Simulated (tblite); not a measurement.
## CH9B6N: saddle-point search

The run: saddle-point search of CH9B6N (nido-B6H10 (CN for H, site a on B)). Method and program: GFN2-xTB saddle search (eigenvector following) and harmonic vibrations, gas phase (tblite 0.8.0).

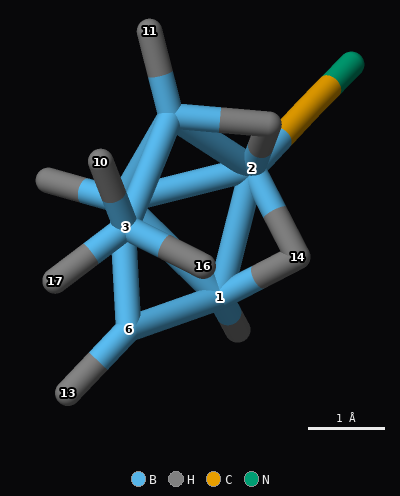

The structure as given in the input (stick view, seen at a tilt; atoms are numbered from 1 in the order of the input). Bond lengths as drawn: B–B 1.58 to 1.88 Å, B–C 1.52 Å, B–H 1.17 to 1.37 Å and C–N 1.15 Å.

The input
```
{"job": {"xc": "GFN2-xTB", "basis": "xTB", "kind": "saddle"}, "charge": 0, "multiplicity": 1}
B     -0.883784    -1.278326    -0.195396
B     -0.930471     0.186397     0.799295
B      1.023405     0.662867    -1.268615
B      0.496881     1.176802     0.454244
B      0.697301    -0.449004     0.390388
B      0.403908    -1.292013    -1.116018
H     -1.424171    -2.223192     0.251670
C     -1.735995     0.240647     2.083744
N     -2.357626     0.255374     3.051411
H      1.668790     1.664491    -1.183477
H      1.018617     2.011987     1.087728
H      1.537804    -0.941207     1.046234
H      1.022143    -2.100915    -1.685787
H     -1.645213    -0.238504    -0.264495
H     -0.762318     1.467874     0.330194
H      0.038264     0.840408    -1.925501
H      1.832465     0.016316    -1.855618
```

The first line tells a small driver script what to run in tblite; the rest is the geometry in Å.

Hardware: 1 CPU thread, shared host.

Launched with:
```bash
OMP_NUM_THREADS=1 python <driver script> task.json out
```

What the program printed
```
step      E/eV     max force
  0    -459.58944   0.0546
  1    -459.60729   0.0581
  2    -459.61827   0.1115
  3    -459.61218   0.0425
  4    -459.61832   0.0441
  5    -459.62513   0.0544
  6    -459.63410   0.0611
  7    -459.64712   0.0853
  8    -459.66528   0.1219
  9    -459.69088   0.1595
 10    -459.72379   0.2122
 11    -459.76551   0.2590
 12    -459.81868   0.3112
 13    -459.88073   0.3390
 14    -459.93841   0.3403
 15    -459.98099   0.3166
 16    -460.01151   0.2842
 17    -460.01306   0.3838
 18    -459.99984   0.3261
 19    -459.96627   0.9029
 20    -459.99721   0.3508
 21    -459.99677   0.1615
 22    -459.99521   0.1420
 23    -459.99566   0.2457
 24    -459.99556   0.0354
 25    -459.99579   0.2057
 26    -459.99584   0.0086
 27    -459.99598   0.0278
 28    -459.99594   0.0054
 29    -459.99598   0.0081
 30    -459.99599   0.0000
lowest wavenumbers (cm-1): -331.8 116.6 120.4 240.2 278.7 311.0
```

Trajectory as extended XYZ (Å, eV, eV/Å), 12 frames, from step=0 to step=30
```
17
Properties=species:S:1:pos:R:3:forces:R:3 step=0 energy=-459.58944
B    -0.8838   -1.2783   -0.1954    0.0000   0.0020   0.0030
B    -0.9305    0.1864    0.7993   -0.0090  -0.0040   0.0080
B     1.0234    0.6629   -1.2686    0.0280   0.0110   0.0170
B     0.4969    1.1768    0.4542   -0.0140  -0.0020  -0.0070
B     0.6973   -0.4490    0.3904   -0.0050  -0.0030  -0.0010
B     0.4039   -1.2920   -1.1160   -0.0170   0.0100  -0.0200
H    -1.4242   -2.2232    0.2517    0.0150  -0.0040   0.0080
C    -1.7360    0.2406    2.0837    0.0080   0.0030   0.0000
N    -2.3576    0.2554    3.0514    0.0030   0.0160   0.0320
H     1.6688    1.6645   -1.1835    0.0220   0.0180  -0.0340
H     1.0186    2.0120    1.0877   -0.0240   0.0040  -0.0080
H     1.5378   -0.9412    1.0462   -0.0060  -0.0160  -0.0080
H     1.0221   -2.1009   -1.6858   -0.0240   0.0180  -0.0390
H    -1.6452   -0.2385   -0.2645   -0.0160  -0.0130   0.0090
H    -0.7623    1.4679    0.3302   -0.0250  -0.0060  -0.0070
H     0.0383    0.8404   -1.9255    0.0280  -0.0360   0.0070
H     1.8325    0.0163   -1.8556    0.0360   0.0000   0.0410
17
Properties=species:S:1:pos:R:3:forces:R:3 step=2 energy=-459.61827
B    -0.8667   -1.2667   -0.2004    0.0110  -0.0150   0.0070
B    -0.9442    0.1882    0.8215   -0.0040   0.0020  -0.0050
B     1.0695    0.6787   -1.2123    0.0810   0.0270  -0.0530
B     0.4592    1.1828    0.4392    0.0220   0.0420  -0.0100
B     0.6724   -0.4454    0.4075    0.0000  -0.0010   0.0200
B     0.3681   -1.2270   -1.1895   -0.0120   0.0210  -0.0350
H    -1.3551   -2.2523    0.2208    0.0050   0.0160  -0.0120
C    -1.7238    0.2489    2.1226   -0.0010  -0.0010   0.0120
N    -2.3150    0.2888    3.1087    0.0130  -0.0010  -0.0070
H     1.7484    1.6626   -1.2769   -0.0460  -0.0820   0.0060
H     0.9391    2.0582    1.0529   -0.0160  -0.0100  -0.0050
H     1.5171   -0.9535    1.0428   -0.0050  -0.0020   0.0030
H     0.9430   -2.0303   -1.8121   -0.0160   0.0130  -0.0140
H    -1.6842   -0.2762   -0.2212    0.0040  -0.0110   0.0040
H    -0.8254    1.4318    0.3101    0.0000  -0.0010   0.0000
H     0.1094    0.7753   -1.9316    0.0260  -0.0510   0.0150
H     1.8880   -0.0640   -1.6819   -0.0630   0.0560   0.0730
17
Properties=species:S:1:pos:R:3:forces:R:3 step=5 energy=-459.62513
B    -0.8551   -1.2621   -0.2048    0.0110  -0.0040   0.0030
B    -0.9445    0.1915    0.8238   -0.0010   0.0020   0.0010
B     1.0706    0.6818   -1.1974    0.0390   0.0240  -0.0100
B     0.4546    1.1900    0.4345    0.0020   0.0140  -0.0060
B     0.6660   -0.4415    0.4188    0.0000   0.0000   0.0160
B     0.3674   -1.2058   -1.2104   -0.0050   0.0190  -0.0260
H    -1.3428   -2.2527    0.2040    0.0090   0.0030  -0.0090
C    -1.7207    0.2474    2.1268    0.0020  -0.0010   0.0060
N    -2.3050    0.2867    3.1169    0.0010  -0.0020   0.0050
H     1.7609    1.6498   -1.3039   -0.0130  -0.0420  -0.0160
H     0.9290    2.0691    1.0466   -0.0090   0.0050  -0.0040
H     1.5118   -0.9526    1.0492   -0.0030  -0.0010   0.0020
H     0.9315   -2.0144   -1.8374   -0.0170   0.0170  -0.0210
H    -1.6833   -0.2799   -0.2162    0.0000  -0.0050   0.0050
H    -0.8333    1.4317    0.3097   -0.0040  -0.0010   0.0000
H     0.1132    0.7492   -1.9257    0.0110  -0.0350   0.0070
H     1.8797   -0.0883   -1.6344   -0.0210   0.0040   0.0500
17
Properties=species:S:1:pos:R:3:forces:R:3 step=8 energy=-459.66528
B    -0.8149   -1.2473   -0.2086    0.0320   0.0010   0.0060
B    -0.9415    0.2017    0.8380    0.0010   0.0060   0.0070
B     1.0798    0.6972   -1.1528    0.0430   0.0430   0.0040
B     0.4427    1.2106    0.4218    0.0010   0.0240  -0.0120
B     0.6512   -0.4305    0.4577   -0.0030  -0.0010   0.0370
B     0.3608   -1.1327   -1.2779    0.0060   0.0590  -0.0530
H    -1.2977   -2.2547    0.1650    0.0300   0.0010  -0.0240
C    -1.7184    0.2426    2.1410   -0.0010  -0.0020   0.0100
N    -2.2995    0.2763    3.1332   -0.0050  -0.0030   0.0040
H     1.8016    1.6119   -1.3997   -0.0030  -0.0650  -0.0520
H     0.9024    2.1032    1.0277   -0.0150   0.0180  -0.0060
H     1.5039   -0.9523    1.0664   -0.0040  -0.0010   0.0120
H     0.8828   -1.9545   -1.9294   -0.0400   0.0500  -0.0660
H    -1.6783   -0.2917   -0.1974    0.0060  -0.0090   0.0100
H    -0.8545    1.4299    0.3102   -0.0090  -0.0010   0.0020
H     0.1255    0.6577   -1.9061    0.0100  -0.0840   0.0170
H     1.8543   -0.1676   -1.4892   -0.0510  -0.0350   0.1050
17
Properties=species:S:1:pos:R:3:forces:R:3 step=10 energy=-459.72379
B    -0.7828   -1.2393   -0.2083    0.0560   0.0060   0.0140
B    -0.9393    0.2078    0.8451    0.0040   0.0070   0.0080
B     1.0832    0.7161   -1.1269    0.0410   0.0640   0.0170
B     0.4370    1.2254    0.4114    0.0020   0.0400  -0.0180
B     0.6432   -0.4244    0.4880   -0.0090  -0.0040   0.0610
B     0.3644   -1.0797   -1.3204    0.0320   0.1080  -0.0800
H    -1.2683   -2.2550    0.1405    0.0540   0.0020  -0.0440
C    -1.7176    0.2400    2.1476   -0.0010  -0.0020   0.0120
N    -2.2982    0.2708    3.1400   -0.0090  -0.0050   0.0040
H     1.8314    1.5794   -1.4561    0.0140  -0.0910  -0.0890
H     0.8865    2.1222    1.0206   -0.0230   0.0280  -0.0030
H     1.5019   -0.9510    1.0812   -0.0020   0.0000   0.0280
H     0.8510   -1.9122   -1.9904   -0.0680   0.0930  -0.1150
H    -1.6710   -0.3004   -0.1888    0.0170  -0.0150   0.0140
H    -0.8655    1.4289    0.3100   -0.0130   0.0000   0.0010
H     0.1296    0.5933   -1.8933    0.0070  -0.1480   0.0230
H     1.8144   -0.2220   -1.4003   -0.1020  -0.0820   0.1670
17
Properties=species:S:1:pos:R:3:forces:R:3 step=13 energy=-459.88073
B    -0.7334   -1.2277   -0.2011    0.0980   0.0120   0.0250
B    -0.9356    0.2165    0.8524    0.0010   0.0050   0.0060
B     1.0860    0.7541   -1.0977    0.0320   0.1210   0.0350
B     0.4346    1.2493    0.3939    0.0020   0.0580  -0.0250
B     0.6336   -0.4190    0.5341   -0.0130  -0.0040   0.1100
B     0.3852   -0.9933   -1.3707    0.0540   0.1630  -0.1070
H    -1.2276   -2.2528    0.1088    0.0910   0.0010  -0.0830
C    -1.7167    0.2354    2.1540   -0.0010   0.0010   0.0150
N    -2.3019    0.2562    3.1440   -0.0080  -0.0030   0.0010
H     1.8724    1.5271   -1.5307    0.0510  -0.1270  -0.1440
H     0.8677    2.1474    1.0161   -0.0350   0.0290   0.0170
H     1.5015   -0.9493    1.1064    0.0040   0.0050   0.0630
H     0.8005   -1.8412   -2.0778   -0.1100   0.1900  -0.1730
H    -1.6578   -0.3108   -0.1799    0.0320  -0.0220   0.0180
H    -0.8755    1.4293    0.3098   -0.0080   0.0020  -0.0070
H     0.1347    0.4820   -1.8830   -0.0020  -0.2740   0.0120
H     1.7321   -0.3032   -1.2786   -0.1850  -0.1550   0.2380
17
Properties=species:S:1:pos:R:3:forces:R:3 step=16 energy=-460.01151
B    -0.6909   -1.2205   -0.1966    0.0640  -0.0300   0.0360
B    -0.9346    0.2187    0.8517   -0.0250   0.0060  -0.0110
B     1.0502    0.8229   -1.1065    0.0990   0.1550  -0.0510
B     0.4373    1.2774    0.3760    0.0150   0.0630  -0.0010
B     0.6295   -0.4171    0.5713    0.0020  -0.0050   0.0750
B     0.4519   -0.9609   -1.3698   -0.1600   0.0130  -0.0830
H    -1.2075   -2.2499    0.0546    0.0930  -0.0110  -0.0500
C    -1.7149    0.2227    2.1564   -0.0340   0.0100   0.0510
N    -2.3022    0.2373    3.1456    0.0300  -0.0130  -0.0600
H     1.9227    1.4489   -1.6134   -0.0210  -0.1660  -0.0390
H     0.8578    2.1588    1.0332   -0.0400   0.0180   0.0190
H     1.5145   -0.9295    1.1331   -0.0080   0.0330   0.0870
H     0.7832   -1.8107   -2.1208   -0.1260   0.1860  -0.1740
H    -1.6336   -0.3072   -0.1866    0.0140  -0.0250   0.0540
H    -0.8827    1.4339    0.3347   -0.0080  -0.0010  -0.0260
H     0.1203    0.4668   -1.8867    0.0240  -0.1710  -0.0100
H     1.5989   -0.3917   -1.1761    0.0810  -0.0650   0.1830
17
Properties=species:S:1:pos:R:3:forces:R:3 step=19 energy=-459.96627
B    -0.6741   -1.2324   -0.1801    0.0440  -0.0300   0.0050
B    -0.9438    0.2444    0.8328    0.0100  -0.0210  -0.0540
B     1.0507    0.8408   -1.1225    0.2860   0.2230   0.0810
B     0.4310    1.3079    0.3631   -0.0040  -0.0230   0.0390
B     0.6359   -0.3738    0.5786   -0.0590   0.0160   0.0280
B     0.4637   -1.0571   -1.3471   -0.6970  -0.5180  -0.2470
H    -1.1580   -2.2684    0.1101    0.0070   0.0010  -0.0280
C    -1.6979    0.2053    2.1510    0.1630   0.0320  -0.3700
N    -2.2623    0.1524    3.1472   -0.2300   0.0010   0.4130
H     2.0714    1.3113   -1.5225   -0.1890  -0.0830   0.0010
H     0.7903    2.2200    1.0104    0.0200  -0.0210   0.0120
H     1.5205   -0.8341    1.1833    0.0300  -0.0140  -0.0040
H     0.6770   -1.8500   -2.2055   -0.0330   0.1400   0.1700
H    -1.6345   -0.3515   -0.1718    0.0250   0.0120   0.0050
H    -0.9309    1.4185    0.2880    0.0040   0.0130   0.0270
H     0.1569    0.7587   -1.9170   -0.0680  -0.0900  -0.1310
H     1.5041   -0.4921   -1.1979    0.6910   0.3630   0.0530
17
Properties=species:S:1:pos:R:3:forces:R:3 step=21 energy=-459.99677
B    -0.6894   -1.2395   -0.2038    0.0220  -0.0020   0.0140
B    -0.9625    0.2334    0.8195   -0.0050  -0.0010   0.0240
B     1.0543    0.8425   -1.1187    0.0420   0.0440   0.0020
B     0.4177    1.2975    0.3639    0.0110   0.0040   0.0050
B     0.6175   -0.3896    0.5673    0.0040  -0.0080   0.0220
B     0.4548   -1.0527   -1.3548   -0.0460   0.0020  -0.0250
H    -1.1871   -2.2735    0.0658    0.0200  -0.0010   0.0040
C    -1.6875    0.2154    2.1575   -0.0730   0.0080   0.1190
N    -2.2010    0.2019    3.1876    0.0380   0.0010  -0.1570
H     2.0451    1.3427   -1.5360   -0.0380  -0.0180  -0.0110
H     0.7852    2.1915    1.0326    0.0060  -0.0030  -0.0030
H     1.5001   -0.8505    1.1766    0.0020  -0.0070   0.0030
H     0.7363   -1.8541   -2.1702   -0.0270   0.0490  -0.0250
H    -1.6477   -0.3415   -0.1803    0.0070  -0.0050   0.0130
H    -0.9380    1.4203    0.2945    0.0110   0.0010  -0.0020
H     0.1615    0.7051   -1.9299    0.0040  -0.0780   0.0030
H     1.5406   -0.4491   -1.1716    0.0210   0.0130   0.0130
17
Properties=species:S:1:pos:R:3:forces:R:3 step=24 energy=-459.99556
B    -0.6767   -1.2468   -0.1876    0.0020  -0.0020   0.0020
B    -0.9498    0.2337    0.8310    0.0030  -0.0010   0.0000
B     1.0465    0.8502   -1.1292    0.0070   0.0050   0.0000
B     0.4364    1.2882    0.3798    0.0010  -0.0010   0.0020
B     0.6326   -0.3905    0.5743    0.0010  -0.0010   0.0020
B     0.4573   -1.0899   -1.3451   -0.0020   0.0100  -0.0040
H    -1.1727   -2.2775    0.0980    0.0030   0.0000   0.0020
C    -1.7137    0.2161    2.1469    0.0230   0.0020  -0.0180
N    -2.2745    0.2043    3.1503   -0.0310  -0.0010   0.0170
H     2.0394    1.3498   -1.5386   -0.0050  -0.0010  -0.0020
H     0.8125    2.1866    1.0363    0.0020   0.0000  -0.0010
H     1.5285   -0.8501    1.1648    0.0020  -0.0010   0.0000
H     0.7204   -1.8943   -2.1618   -0.0010   0.0020  -0.0020
H    -1.6263   -0.3455   -0.1744    0.0010   0.0000   0.0010
H    -0.9224    1.4193    0.3122    0.0020   0.0010   0.0000
H     0.1405    0.7846   -1.9221    0.0020  -0.0130   0.0050
H     1.5220   -0.4383   -1.2351   -0.0080   0.0000  -0.0050
17
Properties=species:S:1:pos:R:3:forces:R:3 step=27 energy=-459.99598
B    -0.6717   -1.2478   -0.1815    0.0000   0.0000   0.0000
B    -0.9420    0.2331    0.8379   -0.0010   0.0000   0.0020
B     1.0441    0.8506   -1.1315    0.0000   0.0000   0.0000
B     0.4439    1.2858    0.3846    0.0000   0.0000   0.0000
B     0.6399   -0.3909    0.5768    0.0010   0.0000   0.0000
B     0.4559   -1.0938   -1.3450    0.0000   0.0000   0.0000
H    -1.1665   -2.2778    0.1084    0.0000   0.0000   0.0000
C    -1.7218    0.2161    2.1446   -0.0130   0.0000   0.0220
N    -2.3098    0.2049    3.1328    0.0140   0.0000  -0.0240
H     2.0334    1.3534   -1.5452    0.0000   0.0000   0.0000
H     0.8246    2.1856    1.0364    0.0000   0.0000   0.0000
H     1.5400   -0.8522    1.1599    0.0000   0.0000   0.0000
H     0.7144   -1.9002   -2.1612    0.0000   0.0000   0.0000
H    -1.6183   -0.3456   -0.1700    0.0000   0.0000   0.0000
H    -0.9140    1.4195    0.3204    0.0000   0.0000   0.0000
H     0.1311    0.7945   -1.9157    0.0010   0.0000   0.0000
H     1.5169   -0.4351   -1.2516   -0.0010   0.0000   0.0000
17
Properties=species:S:1:pos:R:3:forces:R:3 step=30 energy=-459.99599
B    -0.6717   -1.2478   -0.1815    0.0000   0.0000   0.0000
B    -0.9420    0.2331    0.8379    0.0000   0.0000   0.0000
B     1.0441    0.8506   -1.1315    0.0000   0.0000   0.0000
B     0.4439    1.2858    0.3846    0.0000   0.0000   0.0000
B     0.6398   -0.3909    0.5768    0.0000   0.0000   0.0000
B     0.4559   -1.0938   -1.3450    0.0000   0.0000   0.0000
H    -1.1666   -2.2778    0.1084    0.0000   0.0000   0.0000
C    -1.7218    0.2160    2.1445    0.0000   0.0000   0.0000
N    -2.3094    0.2049    3.1327    0.0000   0.0000   0.0000
H     2.0334    1.3534   -1.5452    0.0000   0.0000   0.0000
H     0.8245    2.1856    1.0364    0.0000   0.0000   0.0000
H     1.5399   -0.8522    1.1599    0.0000   0.0000   0.0000
H     0.7145   -1.9003   -2.1612    0.0000   0.0000   0.0000
H    -1.6184   -0.3456   -0.1700    0.0000   0.0000   0.0000
H    -0.9141    1.4195    0.3204    0.0000   0.0000   0.0000
H     0.1312    0.7945   -1.9157    0.0000   0.0000   0.0000
H     1.5168   -0.4351   -1.2514    0.0000   0.0000   0.0000
```

Key numbers

| quantity | value |
| --- | --- |
| outcome | converged |
| total energy | −459.9960 eV |
| point group | C1 |
| wall time | 9.8 s |
| peak memory | 0.19 GiB |

Hardware used: one thread of Arm Neoverse N1. The machine was shared with other jobs.
